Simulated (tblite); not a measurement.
## Run report: C5H10O3Si, geometry relaxation

- system: C5H10O3Si
- method: GFN2-xTB geometry optimisation, gas phase (tblite 0.8.0)

It belongs to a series of runs on one base structure; here: H on C replaced by OCH3.

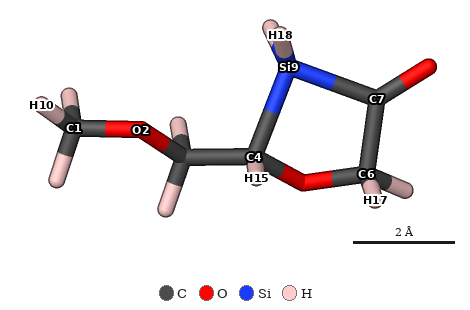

Figure 1. The input geometry (stick view, seen at a tilt; atoms are numbered from 1 in the order of the input).

The input
```
{"job": {"kind": "relax", "xc": "GFN2-xTB", "basis": "xTB"}, "charge": 0, "multiplicity": 1}
C      3.185800    -0.637800     0.253200
O      1.945400    -0.084400     0.597800
C      1.065800    -0.053100    -0.470200
C     -0.217800     0.559700     0.014900
O     -1.217200     0.652000    -0.963400
C     -2.390800     1.102400    -0.394000
C     -2.804200     0.051800     0.606000
O     -3.906800    -0.267300     0.968400
Si    -1.151100    -0.645200     1.168900
H      3.864000    -0.651100     1.151900
H      3.644200    -0.025800    -0.531500
H      3.052200    -1.682100    -0.055500
H      1.536200     0.543000    -1.266200
H      0.942000    -1.116800    -0.786000
H     -0.049800     1.501300     0.553500
H     -3.198600     1.075200    -1.147900
H     -2.340600     2.107700     0.038900
H     -0.884900    -0.408300     2.562600
H     -1.083800    -2.012100     0.721400
```

The first line tells a small driver script what to run in tblite; the rest is the geometry in Å.

Run on 1 CPU thread, shared host.

Launched with:
```bash
OMP_NUM_THREADS=1 python <driver script> task.json out
```

Output
```
step      E/eV     max force
  0    -807.32929    1.952
  1    -807.51382    0.797
  2    -807.60811    0.662
  3    -807.65961    0.593
  4    -807.68468    0.759
  5    -807.70073    0.283
  6    -807.71200    0.294
  7    -807.72392    0.241
  8    -807.73444    0.270
  9    -807.74438    0.233
 10    -807.75221    0.225
 11    -807.75774    0.186
 12    -807.76123    0.140
 13    -807.76374    0.106
 14    -807.76556    0.091
 15    -807.76703    0.094
 16    -807.76844    0.103
 17    -807.76990    0.100
 18    -807.77152    0.110
 19    -807.77323    0.114
 20    -807.77488    0.112
 21    -807.77635    0.100
 22    -807.77757    0.085
 23    -807.77859    0.094
 24    -807.77946    0.071
 25    -807.78017    0.067
 26    -807.78074    0.065
 27    -807.78131    0.063
 28    -807.78210    0.079
 29    -807.78324    0.114
 30    -807.78458    0.121
 31    -807.78567    0.080
 32    -807.78636    0.054
 33    -807.78692    0.058
 34    -807.78762    0.077
 35    -807.78841    0.085
 36    -807.78908    0.060
 37    -807.78964    0.055
 38    -807.79026    0.062
 39    -807.79111    0.099
 40    -807.79224    0.122
 41    -807.79338    0.099
 42    -807.79426    0.061
 43    -807.79489    0.062
 44    -807.79535    0.052
 45    -807.79570    0.043
 46    -807.79597    0.038
 47    -807.79624    0.040
 48    -807.79658    0.046
 49    -807.79699    0.054
 50    -807.79741    0.045
 51    -807.79784    0.053
 52    -807.79836    0.067
 53    -807.79914    0.087
 54    -807.79999    0.075
 55    -807.80096    0.077
 56    -807.80213    0.089
 57    -807.80361    0.093
 58    -807.80538    0.105
 59    -807.80702    0.104
 60    -807.80809    0.099
 61    -807.80869    0.156
 62    -807.81013    0.102
 63    -807.81142    0.065
 64    -807.81371    0.076
 65    -807.81482    0.127
 66    -807.81582    0.089
 67    -807.81724    0.069
 68    -807.81811    0.085
 69    -807.81877    0.080
 70    -807.81939    0.081
 71    -807.82022    0.060
 72    -807.82090    0.060
 73    -807.82187    0.078
 74    -807.82267    0.085
 75    -807.82355    0.081
 76    -807.82413    0.083
 77    -807.82504    0.109
 78    -807.82586    0.072
 79    -807.82730    0.050
 80    -807.82805    0.051
 81    -807.82886    0.056
 82    -807.82947    0.052
 83    -807.83000    0.058
 84    -807.83049    0.050
 85    -807.83087    0.046
 86    -807.83119    0.038
 87    -807.83143    0.039
 88    -807.83166    0.047
 89    -807.83190    0.040
 90    -807.83211    0.036
 91    -807.83227    0.028
 92    -807.83241    0.029
 93    -807.83257    0.031
 94    -807.83278    0.025
 95    -807.83301    0.027
 96    -807.83319    0.026
 97    -807.83331    0.025
 98    -807.83342    0.027
 99    -807.83355    0.026
100    -807.83370    0.025
101    -807.83385    0.027
102    -807.83399    0.028
103    -807.83409    0.022
104    -807.83417    0.018
105    -807.83425    0.017
106    -807.83432    0.017
107    -807.83437    0.017
108    -807.83441    0.017
109    -807.83445    0.015
110    -807.83451    0.016
111    -807.83461    0.027
112    -807.83470    0.033
113    -807.83478    0.035
114    -807.83488    0.025
115    -807.83500    0.025
116    -807.83513    0.022
117    -807.83525    0.025
118    -807.83536    0.036
119    -807.83549    0.032
120    -807.83571    0.028
121    -807.83591    0.028
122    -807.83607    0.023
123    -807.83621    0.029
124    -807.83635    0.032
125    -807.83648    0.025
126    -807.83657    0.016
127    -807.83661    0.012
128    -807.83663    0.013
129    -807.83665    0.010
130    -807.83667    0.007
```

Trajectory as extended XYZ (Å, eV, eV/Å), 6 of the 131 frames kept, from step=0 to step=130
```
19
Properties=species:S:1:pos:R:3:forces:R:3 step=0 energy=-807.32929
C     3.1858   -0.6378    0.2532    0.6020  -0.1330   0.7730
O     1.9454   -0.0844    0.5978    0.4530   0.2400   1.3880
C     1.0658   -0.0531   -0.4702    0.3390  -0.2570  -0.6580
C    -0.2178    0.5597    0.0149   -0.3040  -0.9340   1.4260
O    -1.2172    0.6520   -0.9634    0.3380   0.7430  -1.3310
C    -2.3908    1.1024   -0.3940   -1.8070  -0.2720  -0.6860
C    -2.8042    0.0518    0.6060    0.0030   0.0000   0.9680
O    -3.9068   -0.2673    0.9684   -0.2770   0.3660  -0.3130
Si   -1.1511   -0.6452    1.1689    0.6930  -0.4840   0.5770
H     3.8640   -0.6511    1.1519   -0.8020   0.2310  -0.7090
H     3.6442   -0.0258   -0.5315    0.1530  -0.2640  -0.0900
H     3.0522   -1.6821   -0.0555    0.1270   0.0740  -0.2710
H     1.5362    0.5430   -1.2662   -0.2210  -0.0930  -0.3890
H     0.9420   -1.1168   -0.7860   -0.3340   0.5950  -0.4260
H    -0.0498    1.5013    0.5535    0.2640   0.2380  -0.5090
H    -3.1986    1.0752   -1.1479    0.4450   0.3690  -0.2030
H    -2.3406    2.1077    0.0389    0.1540  -0.0070   0.0990
H    -0.8849   -0.4083    2.5626    0.0190  -0.0290   0.4660
H    -1.0838   -2.0121    0.7214    0.1540  -0.3830  -0.1130
19
Properties=species:S:1:pos:R:3:forces:R:3 step=26 energy=-807.78074
C     3.2105   -0.6689    0.2525   -0.0300  -0.0050   0.0030
O     1.9508   -0.1449    0.5918   -0.0100  -0.0030   0.0260
C     1.0633   -0.0253   -0.4942    0.0310   0.0060   0.0130
C    -0.2338    0.5144    0.0835    0.0190   0.0170  -0.0200
O    -1.1592    0.7545   -0.9772   -0.0010   0.0030   0.0240
C    -2.4293    1.0530   -0.4638   -0.0080  -0.0060  -0.0010
C    -2.8042    0.0687    0.6356   -0.0250  -0.0400  -0.0030
O    -3.9322   -0.1102    1.0163    0.0120   0.0050   0.0230
Si   -1.1388   -0.6964    1.2604   -0.0390   0.0160   0.0140
H     3.8048   -0.6344    1.1637    0.0150  -0.0260  -0.0220
H     3.7002   -0.0709   -0.5259   -0.0310  -0.0090   0.0110
H     3.1279   -1.7060   -0.0940    0.0120   0.0050  -0.0280
H     1.4642    0.6562   -1.2593    0.0180   0.0240   0.0110
H     0.8863   -1.0003   -0.9711    0.0220  -0.0030  -0.0060
H    -0.0028    1.4699    0.5813    0.0030   0.0110  -0.0100
H    -3.1397    1.0341   -1.2904   -0.0100  -0.0390  -0.0510
H    -2.4499    2.0613   -0.0140    0.0220  -0.0060   0.0200
H    -0.9250   -0.4545    2.6801    0.0150   0.0130   0.0100
H    -1.0028   -2.0911    0.8475   -0.0160   0.0350  -0.0140
19
Properties=species:S:1:pos:R:3:forces:R:3 step=52 energy=-807.79836
C     3.1840   -0.7382    0.2301   -0.0040   0.0010   0.0060
O     1.9258   -0.2587    0.6378    0.0010   0.0050  -0.0100
C     1.0820    0.0434   -0.4472    0.0260   0.0000  -0.0150
C    -0.2292    0.5619    0.1152    0.0140   0.0200  -0.0620
O    -1.1417    0.7186   -0.9737   -0.0460  -0.0040   0.0060
C    -2.4395    0.9859   -0.5119   -0.0180  -0.0100   0.0480
C    -2.7905    0.0779    0.6603    0.0030  -0.0470   0.0260
O    -3.9103   -0.0838    1.0729    0.0220   0.0370  -0.0270
Si   -1.1133   -0.6435    1.3097   -0.0230  -0.0020  -0.0130
H     3.7913   -0.8293    1.1279   -0.0070   0.0000   0.0130
H     3.6610   -0.0393   -0.4675    0.0280  -0.0100   0.0240
H     3.1040   -1.7184   -0.2561   -0.0370   0.0180  -0.0090
H     1.5457    0.7960   -1.1036    0.0210  -0.0090   0.0070
H     0.8903   -0.8559   -1.0510   -0.0240   0.0120  -0.0070
H    -0.0507    1.5450    0.5788    0.0190  -0.0030  -0.0030
H    -3.1293    0.8526   -1.3473    0.0260  -0.0260  -0.0190
H    -2.5230    2.0273   -0.1575   -0.0060   0.0060   0.0380
H    -0.8850   -0.4003    2.7261   -0.0050   0.0210  -0.0030
H    -0.9815   -2.0318    0.8797    0.0090  -0.0090   0.0010
19
Properties=species:S:1:pos:R:3:forces:R:3 step=78 energy=-807.82586
C     3.0331   -0.9089    0.2780   -0.0650   0.0190  -0.0230
O     1.7793   -0.3558    0.6008   -0.0190  -0.0210   0.0010
C     1.1105    0.2207   -0.4990   -0.0130   0.0270   0.0010
C    -0.2240    0.7133    0.0280   -0.0140  -0.0110  -0.0090
O    -1.1839    0.7040   -1.0282    0.0040   0.0030  -0.0160
C    -2.4894    0.8439   -0.5309    0.0060  -0.0030  -0.0040
C    -2.6925    0.0046    0.7239    0.0170  -0.0300   0.0110
O    -3.7719   -0.2098    1.2139   -0.0070   0.0050  -0.0310
Si   -0.9231   -0.5016    1.3302   -0.0170  -0.0240   0.0110
H     3.3637   -1.4638    1.1517    0.0230   0.0070   0.0500
H     3.7624   -0.1276    0.0392    0.0110   0.0380  -0.0010
H     2.9579   -1.5871   -0.5778   -0.0200  -0.0560  -0.0230
H     1.7094    1.0260   -0.9431    0.0430   0.0200  -0.0020
H     0.9201   -0.5353   -1.2746    0.0180   0.0200  -0.0040
H    -0.1315    1.7385    0.4165    0.0520   0.0010  -0.0180
H    -3.1704    0.5561   -1.3338   -0.0410  -0.0060   0.0230
H    -2.6971    1.8913   -0.2532    0.0060   0.0130   0.0000
H    -0.6750   -0.1020    2.7081    0.0120  -0.0380  -0.0060
H    -0.6875   -1.8973    0.9733    0.0020   0.0350   0.0420
19
Properties=species:S:1:pos:R:3:forces:R:3 step=104 energy=-807.83417
C     3.0008   -0.9281    0.2922    0.0020  -0.0110  -0.0010
O     1.7385   -0.3830    0.5853   -0.0060   0.0010  -0.0070
C     1.1149    0.2406   -0.5159   -0.0020   0.0020  -0.0030
C    -0.2264    0.7216    0.0014    0.0040   0.0110   0.0040
O    -1.1957    0.7041   -1.0453    0.0090   0.0050   0.0050
C    -2.4908    0.8478   -0.5220    0.0030  -0.0060   0.0000
C    -2.6784   -0.0170    0.7185    0.0050  -0.0040   0.0070
O    -3.7558   -0.2637    1.1973   -0.0140  -0.0010  -0.0030
Si   -0.9001   -0.4989    1.3163    0.0050   0.0080  -0.0060
H     3.3483   -1.4115    1.2028    0.0110   0.0080  -0.0040
H     3.7079   -0.1432   -0.0015    0.0070  -0.0170  -0.0010
H     2.9384   -1.6675   -0.5152   -0.0060   0.0030   0.0070
H     1.7419    1.0565   -0.9019   -0.0060  -0.0070   0.0000
H     0.9453   -0.4791   -1.3292    0.0140   0.0010   0.0070
H    -0.1323    1.7487    0.3848   -0.0110   0.0080   0.0010
H    -3.1974    0.5878   -1.3117   -0.0070  -0.0070  -0.0090
H    -2.6747    1.8917   -0.2154   -0.0130   0.0080   0.0050
H    -0.6379   -0.0991    2.6908    0.0040  -0.0020   0.0050
H    -0.6562   -1.8981    0.9916    0.0000   0.0010  -0.0060
19
Properties=species:S:1:pos:R:3:forces:R:3 step=130 energy=-807.83667
C     2.9679   -0.9576    0.2960    0.0020  -0.0010   0.0000
O     1.7521   -0.3213    0.6030    0.0010   0.0020   0.0050
C     1.1256    0.2900   -0.5043    0.0020  -0.0040   0.0020
C    -0.2209    0.7620    0.0096    0.0020  -0.0050   0.0010
O    -1.1868    0.7361   -1.0402   -0.0030   0.0010  -0.0030
C    -2.4903    0.8337   -0.5252   -0.0010   0.0000  -0.0020
C    -2.6605   -0.0393    0.7119    0.0010   0.0020   0.0010
O    -3.7338   -0.3145    1.1846   -0.0050   0.0030  -0.0030
Si   -0.8736   -0.4854    1.3093    0.0060  -0.0040  -0.0020
H     3.3335   -1.3929    1.2237   -0.0020   0.0030  -0.0030
H     3.7033   -0.2402   -0.0861    0.0000  -0.0010  -0.0020
H     2.8256   -1.7485   -0.4498   -0.0040   0.0020  -0.0030
H     1.7475    1.1057   -0.8979   -0.0020  -0.0030   0.0040
H     0.9614   -0.4388   -1.3100    0.0020   0.0030  -0.0010
H    -0.1389    1.7884    0.3966   -0.0030   0.0000   0.0030
H    -3.1804    0.5479   -1.3212   -0.0020   0.0040  -0.0020
H    -2.7157    1.8704   -0.2203   -0.0010  -0.0030   0.0000
H    -0.6163   -0.1127    2.6918    0.0020   0.0030  -0.0020
H    -0.6092   -1.8739    0.9513    0.0040   0.0010   0.0060
```

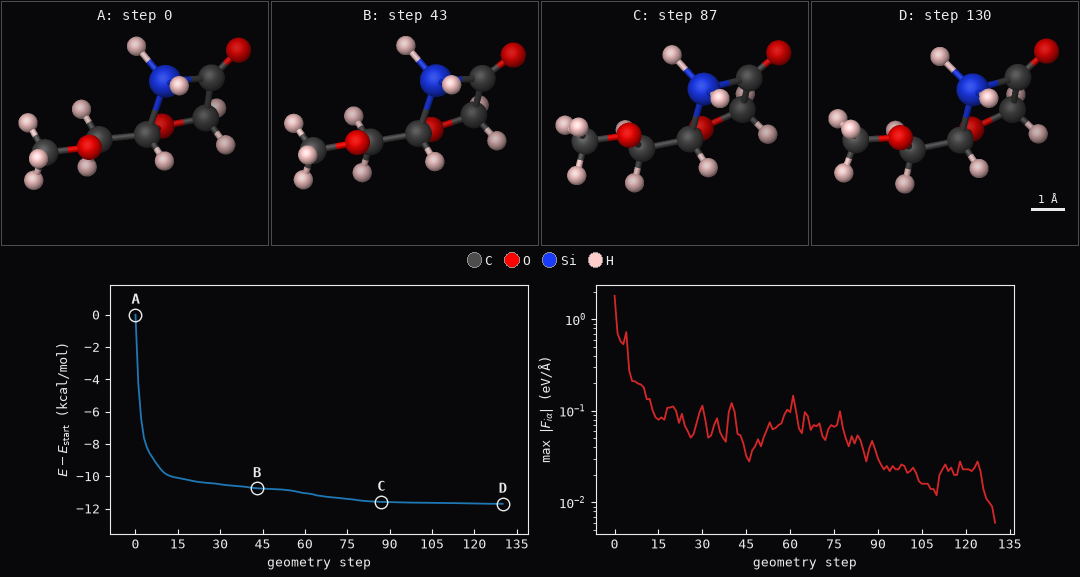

Figure 2. Frames of the relaxation (ball-and-stick view, seen at a tilt) above the curves, on which the letters mark them (steps are counted from 0).

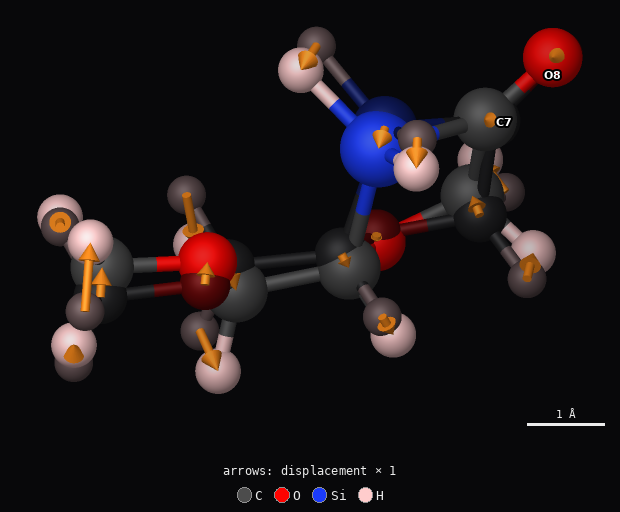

Figure 3. Start (faint) and end (solid) with the displacements as orange arrows, at true length (ball-and-stick view, seen at a tilt). The two geometries are laid on each other by the best rigid fit. The energy falls by 11.7 kcal/mol in 130 geometry steps. Largest force component: 1.8 eV/Å at the start, 0.006 eV/Å at the end. H10 moves most after the best rigid fit: 0.92 Å. By element the largest moves are H 0.92 Å, C 0.40 Å, Si 0.36 Å, O 0.31 Å. Among the contacts that change: C7–Si9 1.880 → 1.936 Å, C1–H10 1.126 → 1.088 Å, O2–C3 1.384 → 1.411 Å, C4–O5 1.402 → 1.427 Å. Among the angles that change: O5–C4–Si9 96.6° → 104.9°, C7–C6–H16 103.6° → 111.8°, C6–C7–O8 129.4° → 123.3°. (Atoms are counted from 1 in the order of the input.)

Key numbers

```csv
quantity,value
outcome,converged
total energy,−807.8367 eV
wall time,1.8 s
peak memory,0.18 GiB
```

Hardware used: one thread of Arm Neoverse N1. The machine was shared with other jobs.
